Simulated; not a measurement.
# Single-point calculation of C₂H₃ClF₂

- system: C₂H₃ClF₂
- method: RPA (PBE)/6-31G*, RKS

The geometry comes from this level: PBE0-D4/def2-TZVP.

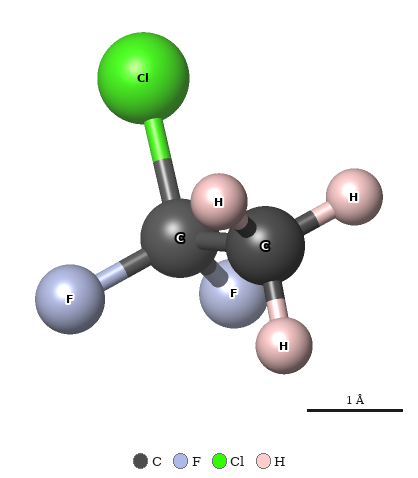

Fig. 1: The input geometry (ball-and-stick view, seen at a tilt). Bond lengths as drawn: C–C 1.50 Å, C–Cl 1.78 Å, C–F 1.34 Å and C–H 1.09 Å.

### The input
```yaml
crystal:
  periodic: [false, false, false]
  atoms:
    - {symbol: C, position_ang: [-0.591960, -0.305640, 0.477310]}
    - {symbol: C, position_ang: [0.524930, 0.179790, -0.395910]}
    - {symbol: F, position_ang: [1.713900, 0.014330, 0.206290]}
    - {symbol: F, position_ang: [0.571970, -0.511300, -1.546500]}
    - {symbol: Cl, position_ang: [0.352900, 1.905700, -0.801400]}
    - {symbol: H, position_ang: [-0.600880, 0.257090, 1.409000]}
    - {symbol: H, position_ang: [-0.428120, -1.363800, 0.687730]}
    - {symbol: H, position_ang: [-1.542750, -0.176190, -0.036530]}
basis:
  gaussian:
    orbitals: "6-31G*"
hamiltonian:
  xc: {name: PBE}
correlation:
  method: rpa
accuracy: high
```

Run on 1 thread of Intel Xeon @ 2.50GHz (Skylake/Cascade Lake), 16 GiB of memory available, shared host.

Command:
```bash
dft run job.yaml --threads 1 --pin off --max-ram 3480MiB --events-out events.jsonl --progress --plain --runs-dir runs
```

### Log
```
Functional definition: PBE
  name "PBE"
  parameter kappa = 0.804
  parameter beta = 0.06672455060314922
  exchange = pbe_x(kappa = kappa, mu = beta*pi^2/3)
  correlation = pbe_c(beta = beta)
1915 factors; integrals over basis functions are off by at most 3.1e-9 eV
mean field evaluation 1: about -20061.4085 eV, gradient 4.7e1 eV
mean field evaluation 2: about -20061.4053 eV, gradient 4.7e1 eV
mean field evaluation 4: about -20065.7455 eV, gradient 7.3e0 eV
mean field evaluation 8: about -20065.8435 eV, gradient 2.0e-1 eV
mean field evaluation 16: about -20065.8436 eV, gradient 2.1e-5 eV
mean field -20065.84356847 eV, -737.4061500239 hartree, gradient 6.4e-8 eV, S^2 0.000000; 0 other end points of the search recorded, 0 dependent functions left out
9 core orbitals not correlated: weight in the atoms' cores, before any rotation towards them, 1.000 or more for the frozen orbitals, at most 0.000 for the correlated occupied ones
reference -20022.05746058 eV, -735.7970402384 hartree; 16, 16 occupied and 60, 60 virtual orbitals, 1915 factors
Total energy: -20052.45467561 eV, -736.9141172868 hartree
```

### Key numbers

| quantity | value |
| --- | --- |
| outcome | converged |
| total energy | −736.914117 hartree |
| SCF energy | −737.406150 hartree |
| correlation energy | −1.117077 hartree |
| basis functions | 85 |
| SCF solution under orbital rotations | stable |
| wall time | 11 s |
| peak memory | 0.32 GiB |
